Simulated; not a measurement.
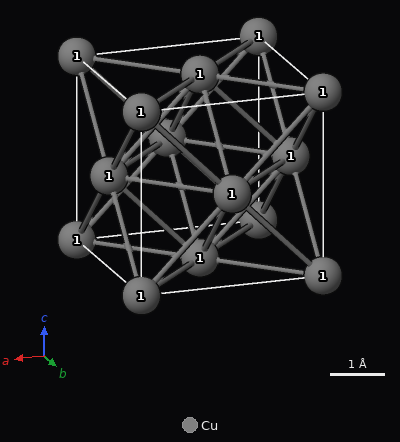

**Figure 1.** The structure as given in the input (ball-and-stick view of the cell 4 times as large as that of the calculation, set on its symmetry axes, seen at an oblique angle; atoms are numbered from 1 in the order of the input).

## Run report: Cu, geometry relaxation

The run: geometry relaxation of Cu (Fm-3m, 1 atom in the cell). Method and program: DFT, r2SCAN, PAW with the program's default frozen-core files, scalar-relativistic, no spin polarisation.

The structure was built on a prototype by a generator; it need not be a known phase. It belongs to a series of runs on one base structure; here: bulk cell relaxed. Figures and captions count atoms from 1; the log counts them from 0 in places.

### Log
```
Engine: dft, x86_64-unknown-linux-gnu
Pseudopotentials: kind: paw
Pseudopotential: Cu, paw, valence charge 19, recommended cutoff 500 eV (meta_gga), Cu.paw
Functional definition: r2SCAN
  parameter k0 = 0.174
  parameter k1 = 0.065
  parameter a1 = 4.9479
  exchange = r2scan_x(k0 = k0, k1 = k1, a1 = a1)
  correlation = r2scan_c
Crystal: 1 atoms, lattice volume = 11.435 Å³
Basis set: ecut = 500 eV, 283 PW (Γ), exchange–correlation on 80×80×80 points (64 copies of the dense FFT grid, shifted against one another)
Bands: 14, of which v1, the nominal top of the filled ones, is band 10 counted from 1 (9 counted from 0)
Symmetry: 48 space group operations
Space group: Fm-3m (ITA 225), of the structure as read, at distance tolerance 2.3e-5 Å
k-points: 286 of 9261
Non-local potential: Cu, projectors of the file, l = 0: 3, l = 1: 2, l = 2: 3, l = 3: 1
PAW form: soft (Blöchl's): semilocal exchange-correlation on the pseudo side does not see the compensation charge
PAW frozen core: Cu, regenerated for the run's functional (the file was generated under x = pbe(κ = 0.804, μ = 0.2195149727645171), c = pbe(β = 0.06672455060314922))
PAW one-centre angular grid: Cu, 590 points (default); XC on 160 Gauss nodes
Initial density: superposition of atomic densities (neutral atoms: chi_scale 0, normalization atom), corrected by the library's trained network
Initial wavefunctions: pseudopotential atomic-orbital guess
Functional: x = r2scan, c = r2scan; τ floored in thin density (d = 2e-4 eV/Å³)
SCF iter   1: F=—  HF=-6631.255605 eV  |F-HF|=—  |Δ(HF+E_count)|=         —  Δρ=3.98e-2  dr2=9.87e-2  dr2_τ=7.49e-4  ethr=1.77e-3  ⟨swp⟩=5.5  Hψ=20311  notcnv=0
preconditioner: auto → none  [metal: Δε(μ)=0.007 eV  Ē_g=18.360 eV  σ=0.050 eV  W_gap=0.04  n_scr=0 (ndim 8)  ℏωp=36.4 eV  f_vac=0.000  D(μ)=0.38/eV (n_scr^D=0)]
SCF iter   2: F=—  HF=-6631.266327 eV  |F-HF|=—  |Δ(HF+E_count)|=   1.07e-2  Δρ=3.83e-2  dr2=9.02e-2  dr2_τ=1.06e-3  ethr=5.19e-4  ⟨swp⟩=3.1  Hψ=9614  notcnv=0  defer=81
SCF iter   3: F=—  HF=-6631.237859 eV  |F-HF|=—  |Δ(HF+E_count)|=   2.85e-2  Δρ=4.75e-3  dr2=1.47e-3  dr2_τ=1.03e-5  ethr=4.75e-4  ⟨swp⟩=2.3  Hψ=6841  notcnv=0  defer=81
SCF iter   4: F=—  HF=-6631.237783 eV  |F-HF|=—  |Δ(HF+E_count)|=   7.54e-5  Δρ=3.17e-4  dr2=1.00e-5  dr2_τ=5.54e-7  ethr=7.73e-6  ⟨swp⟩=1.3  Hψ=4968  notcnv=0  defer=81
SCF iter   5: F=—  HF=-6631.237789 eV  |F-HF|=—  |Δ(HF+E_count)|=   6.26e-6  Δρ=1.53e-4  dr2=1.30e-6  dr2_τ=2.55e-8  ethr=5.28e-8  ⟨swp⟩=2.2  Hψ=5354  notcnv=0  defer=81
SCF iter   6: F=—  HF=-6631.237792 eV  |F-HF|=—  |Δ(HF+E_count)|=   2.93e-6  Δρ=4.27e-5  dr2=1.34e-7  dr2_τ=1.15e-9  ethr=6.86e-9  ⟨swp⟩=2.0  Hψ=5538  notcnv=0  defer=81
SCF iter   7: F=-6631.237792 eV  HF=-6631.237792 eV  |F-HF|=8.82e-11  |Δ(HF+E_count)|=   2.08e-8  Δρ=1.30e-6  dr2=6.21e-11  dr2_τ=8.24e-12  ethr=5.26e-10  ⟨swp⟩=7.4  Hψ=20474  notcnv=0
SCF 1 converged in 7 iterations: F = -6631.237792 eV  dr2 = 6.21e-11
  greatest PAW one-centre occupation: 1.000 electrons in one spin orbital (limit 2), on the Cu atom at site 0 (counted from 0), in its partial waves of l = 0
relax step   1: F+E_penalty+E_count = -6631.23779233 eV  Δ(F+E_penalty+E_count) = +0.000e0 eV  max|allowed force component| = 0.000e0 eV/Å  Δτ_max = 0.0000 Å  P = -0.026 GPa  Ω = 11.435 Å³  (7 SCF iters, dr2 threshold 1.00e-7 eV, accepted)
Initial density: handed on by an earlier stage of this run
Initial wavefunctions: pseudopotential atomic-orbital guess (no wavefunctions were taken with the density)
iter 1 solved again at ethr=4.38e-11 eV; its pass at ethr=3.10e-3 eV (dr2=8.32e-9 eV) is discarded
SCF iter   1: F=—  HF=-6631.237792 eV  |F-HF|=—  |Δ(HF+E_count)|=         —  Δρ=1.19e-6  dr2=4.84e-11  dr2_τ=8.06e-12  ethr=4.38e-11  ⟨swp⟩=4.1  Hψ=35386  notcnv=0
preconditioner: auto → none  [metal: Δε(μ)=0.014 eV  Ē_g=18.147 eV  σ=0.050 eV  W_gap=0.07  n_scr=0 (ndim 8)  ℏωp=36.4 eV  f_vac=0.000  D(μ)=0.36/eV (n_scr^D=0)]
SCF iter   2: F=—  HF=-6631.237792 eV  |F-HF|=—  |Δ(HF+E_count)|=  6.09e-11  Δρ=1.07e-6  dr2=5.39e-11  dr2_τ=1.04e-12  ethr=1.00e-12  ⟨swp⟩=1.2  Hψ=4298  notcnv=0
SCF iter   3: F=—  HF=-6631.237792 eV  |F-HF|=—  |Δ(HF+E_count)|=  7.73e-11  Δρ=1.80e-6  dr2=2.04e-10  dr2_τ=1.16e-12  ethr=1.00e-12  ⟨swp⟩=2.0  Hψ=5562  notcnv=0  recentre
SCF iter   4: F=-6631.237792 eV  HF=-6631.237792 eV  |F-HF|=2.73e-12  |Δ(HF+E_count)|=  5.64e-11  Δρ=1.89e-7  dr2=2.18e-12  dr2_τ=1.04e-14  ethr=1.00e-12  ⟨swp⟩=4.0  Hψ=17218  notcnv=0
SCF 2 converged in 4 iterations: F = -6631.237792 eV  dr2 = 2.18e-12
relax step   2: F+E_penalty+E_count = -6631.23779233 eV  Δ(F+E_penalty+E_count) = -1.091e-11 eV  max|allowed force component| = 0.000e0 eV/Å  Δτ_max = 0.0000 Å  P = -0.026 GPa  Ω = 11.435 Å³  stress off target by 2.62e-2 GPa  SCF on the basis re-selected at this cell (its energy is not comparable with the rows above)  (4 SCF iters)
```

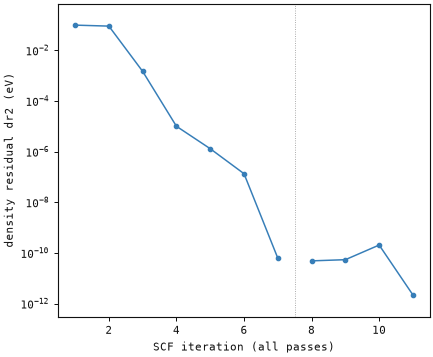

**Figure 2.** Convergence of the self-consistent field: density residual dr2 against the SCF iteration. The dotted lines part the SCF passes of the relaxation: geometry steps, rejected trials and re-solves on a re-selected basis. The passes take 7 and 4 iterations.

```
basis re-selected at this cell: Δ(F+E_penalty+E_count) = -1.091e-11 eV, ΔP = +0.000 GPa vs the last step (what re-selecting the basis moved, of the pressure what is left beyond the Pulay correction that the steps carried, after the strain that the cell walked since its last selection, with what the two solves' SCF thresholds leave and, on support functions, any second-order correction that the steps lacked; it is no measure of the basis error at this ecutwfc). This SCF's stress stands 2.62e-2 GPa from its target on what of the cell is left free (relax.cell.stress_tol is 5.00e-2 GPa) and its largest allowed force component is 0.00e0 eV/Å (relax.f_tol is 5.00e-3 eV/Å): within both
SCF converged after 4 iterations
Free energy (F): -6631.237792 eV
Harris-Foulkes:  -6631.237792 eV  (|F-HF|=2.73e-12)
Internal energy: -6631.234857 eV  (E = F + TS)
E sigma→0 (E₀):  -6631.236324 eV
Entropy (-TS):   -0.002936 eV (-2.936 meV/atom)
Fermi energy:    17.312092 eV
--- Per-component energies (eV) ---
  E_band       = -374.726192
  E_kinetic    = 300.014710
  E_local      = -4001.054398  (includes V_loc(G=0)·N_el)
  E_nonlocal   = 395.283622
  E_hartree    = 1768.944671
  E_xc         = -83.944292
  E_vxc        = -124.892012  (∫ρ·V_xc dr)
  E_paw        = -1678.038309  (= ΣΔE_a)
  E_vpaw       = -490.960504  (= ΣTr[D̂ρ^β])
  E_aug_tail   = 0.000154  (compensation charges beyond the density's cutoff)
  E_vtau       = 8.993016  (kinetic-family band-sum trace: ∫τ·v_τ [+ j·A + Jᵃ·Aᵃ] dr)
  E_ewald      = -3332.139908
  E_core_change = -0.301108  (= ΣΔE_core)
  E_smearing   = -0.002936  (= −TS)
  E_closure    = 0.000000  (closes the sum)
  Σ components = -6631.237792   (vs F -6631.237792, Δ=0.00e0)
--- Forces (eV/Å), atoms counted from 1 ---
  atom   1  Cu    -0.00000000     0.00000000    -0.00000000
  max |Σ_I F_I| component: 5.59e-31 eV/Å
--- Stress (GPa, compression-positive) ---
       -0.026166      -0.000000       0.000000
       -0.000000      -0.026166      -0.000000
        0.000000      -0.000000      -0.026166
  P = ⅓ Tr σ = -0.0262 GPa (-0.262 kbar)
--- Band table (eV; the first three rows and the last of 286) ---
  k-point 0: bands = ["-99.2633", "-55.0163", "-55.0163", "-55.0163", "7.2746", "14.0463", "14.0463", "14.0463", "14.9102", "14.9102", "40.9165", "44.0148", "44.0148", "44.0148"]
  k-point 1: bands = ["-99.2630", "-55.0191", "-55.0167", "-55.0167", "7.3629", "14.0266", "14.0634", "14.0634", "14.9032", "14.9032", "40.4952", "42.7399", "43.7101", "43.7101"]
  k-point 2: bands = ["-99.2619", "-55.0272", "-55.0179", "-55.0179", "7.6255", "13.9715", "14.1096", "14.1096", "14.8872", "14.8872", "38.6837", "41.8896", "43.1136", "43.1136"]
  k-point 285: bands = ["-99.2418", "-55.1024", "-55.0964", "-55.0638", "12.7956", "13.3831", "13.5553", "14.8702", "15.6862", "23.0955", "24.2293", "26.2684", "27.0867", "46.3519"]
--- Relaxed structure (1 steps of the walk, 1 accepted, 1 SCFs on fresh bases) ---
  F+E_penalty+E_count = -6631.23779233 eV   max|allowed force component| = 0.000e0 eV/Å   (the final SCF, on the basis selected at the relaxed cell)
  cell:  # Å, volume = 11.4350 Å³
    - [0.0, 1.7881422212, 1.7881422212]
    - [1.7881422212, 0.0, 1.7881422212]
    - [1.7881422212, 1.7881422212, 0.0]
  atoms:
    - { symbol: Cu, position: [0.0, 0.0, 0.0] }
```

### File rho_z.tsv
```
# z_ang	rho[e/angstrom^3]
# format = dft-planar-average/11
# lattice	0.000000000	1.788142221	1.788142221
# lattice	1.788142221	0.000000000	1.788142221
# lattice	1.788142221	1.788142221	0.000000000
# sites	1
# site	29	0.000000000	0.000000000	0.000000000
0.000000	4.818113e0
0.126441	4.415897e0
0.252881	3.434945e0
0.379322	2.338887e0
0.505763	1.465000e0
0.632204	8.971710e-1
0.758644	5.697534e-1
0.885085	3.923750e-1
1.011526	3.023286e-1
1.137967	2.634968e-1
1.264407	2.534880e-1
1.390848	2.634968e-1
1.517289	3.023286e-1
1.643730	3.923750e-1
1.770170	5.697534e-1
1.896611	8.971710e-1
2.023052	1.465000e0
2.149493	2.338887e0
2.275933	3.434945e0
2.402374	4.415897e0
```

### File v_z.tsv
```
# z_ang	v_es[eV]	v_tot[eV]
# format = dft-planar-average/11
# xc	r2scan
# density_cutoff_ev	2000
# datasets	Cu=:simpson_from_first_knot:soft:shift=0
# lattice	0.000000000	1.788142221	1.788142221
# lattice	1.788142221	0.000000000	1.788142221
# lattice	1.788142221	1.788142221	0.000000000
# sites	1
# site	29	0.000000000	0.000000000	0.000000000
0.000000	-3.432908e-1	-1.581763e1
0.126441	3.677612e-3	-1.535023e1
0.252881	1.048591e0	-1.389376e1
0.379322	2.790075e0	-1.148800e1
0.505763	5.177640e0	-8.325946e0
0.632204	8.034823e0	-4.684949e0
0.758644	1.102126e1	-1.036378e0
0.885085	1.369691e1	2.166712e0
1.011526	1.568504e1	4.631016e0
1.137967	1.680650e1	6.080895e0
1.264407	1.713823e1	6.512672e0
1.390848	1.680650e1	6.080895e0
1.517289	1.568504e1	4.631016e0
1.643730	1.369691e1	2.166712e0
1.770170	1.102126e1	-1.036378e0
1.896611	8.034823e0	-4.684949e0
2.023052	5.177640e0	-8.325946e0
2.149493	2.790075e0	-1.148800e1
2.275933	1.048591e0	-1.389376e1
2.402374	3.677612e-3	-1.535023e1
```

### Trajectory as extended XYZ (Å, eV, eV/Å), 2 frames, from step=1 to step=2
```
1
Lattice="0.0000 1.7881 1.7881 1.7881 0.0000 1.7881 1.7881 1.7881 0.0000" Properties=species:S:1:pos:R:3:forces:R:3 step=1 energy=-6631.23779 pressure_GPa=-0.03
Cu    0.0000    0.0000    0.0000    0.0000   0.0000   0.0000
1
Lattice="0.0000 1.7881 1.7881 1.7881 0.0000 1.7881 1.7881 1.7881 0.0000" Properties=species:S:1:pos:R:3:forces:R:3 step=2 energy=-6631.23779 pressure_GPa=-0.03
Cu    0.0000    0.0000    0.0000    0.0000   0.0000   0.0000
```

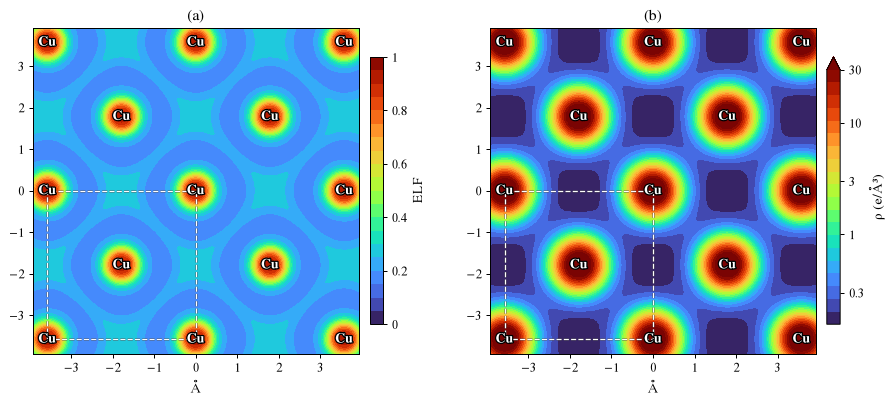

**Figure 3.** (a) electron localisation function; (b) valence charge density (pseudo) on the (001) plane of the conventional cell. Cu–Cu (2.53 Å): ρ is about 0.28 e/Å³ halfway; the ELF is about 0.20 at the midpoint; no localised pair between them. Away from the nuclei the density in this plane falls to 0.16 e/Å³ at its lowest. The strong features right at Cu lie inside the PAW spheres (semicore, d or f shells) and say nothing about bonding. The fields are those of the smooth PAW valence density.

This output came from the following input.

### The input
```yaml
crystal:
  lattice:
    - [0.0, 1.7881422212, 1.7881422212]
    - [1.7881422212, 0.0, 1.7881422212]
    - [1.7881422212, 1.7881422212, 0.0]
  atoms:
    - { symbol: Cu, position: [0.0, 0.0, 0.0] }
kpoints:
  mp_grid: { grid: [21, 21, 21] }
scf:
  occupations: { method: fermi_dirac, width: 0.05 }
hamiltonian:
  xc: r2scan
  pseudopotentials: { kind: paw }
output:
  forces: true
  stress: true
  write_density: true
  write_potential: true
  elf: true
  volumetric_format: npy
relax:
  f_tol: 0.005
  max_steps: 40
  cell: {}
```

Launch command:
```bash
dft run input.yaml --threads 1 --pin off --max-ram 3584MiB --backend cpu --events-out ev --progress --plain --runs-dir out
```

### Summary

| quantity | value |
| --- | --- |
| outcome | converged |
| space group (tolerance 0.01 Å) | Fm-3m (225) |
| electrons treated | 19 |
| free energy | −6631.2378 eV |
| Fermi energy | 17.312 eV |
| pressure | −0.03 GPa |
| final volume | 11.44 Å³ |
| largest force (length of the vector) at the end | under 0.001 eV/Å |
| final cell | a = 2.529 Å, b = 2.529 Å, c = 2.529 Å, α = 60.00°, β = 60.00°, γ = 60.00° |
| hardware | 1 thread of Intel Xeon (Sapphire Rapids), 64 GiB of memory available, shared host |
| wall time | 7.8 s |
| peak memory | 0.44 GiB |
